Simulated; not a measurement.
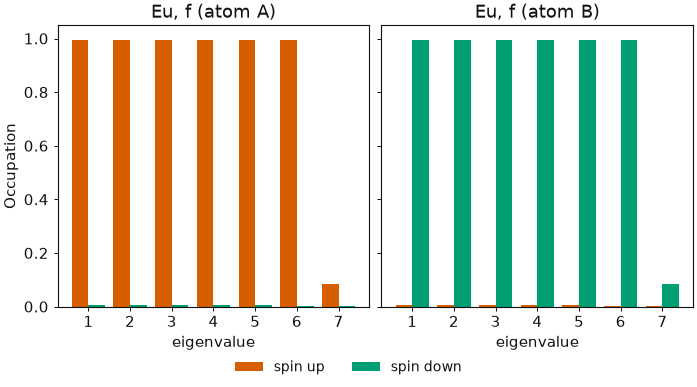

Eigenvalues of the local occupation matrix of the f shell, one panel for each unlike atom (Löwdin-orthogonalised atomic projectors).

Structure: EuCl3, space group P6_3/m (No. 176), 8 atoms in the cell; a = 7.67 Å, b = 7.67 Å, c = 4.27 Å, α = 90.00°, β = 90.00°, γ = 60.00°.

Computed with an electronic-structure code: DFT with r2SCAN, PAW plane waves, U = 6.57 eV, J = 0.89 eV on Eu f, spin-polarised, 4×4×6 k mesh, 500 eV cutoff, cold smearing of 0.013 eV.

Question: What configuration do these occupations show?

Answer: Counting eigenvalues over 0.6 as filled, Eu (atom A) has 6 filled f states (f⁶), 6 up and 0 down; the eigenvalues sum to 6.1; Eu (atom B) has 6 filled f states (f⁶), 0 up and 6 down; the eigenvalues sum to 6.1. The small eigenvalues come from mixing with neighbours' orbitals.

The structure was built from a prototype or by substitution, so it need not be a known phase. The atoms aren't at rest in this cell (largest force 0.7 eV/Å), so the relaxed material can differ. The cell is at −5 GPa in this functional. Spin-orbit coupling is left out, which matters for Eu.

The run behind this (8 atoms in its input) took 8.3 min (wall time) on one thread (processor not recorded). The program was a development build.
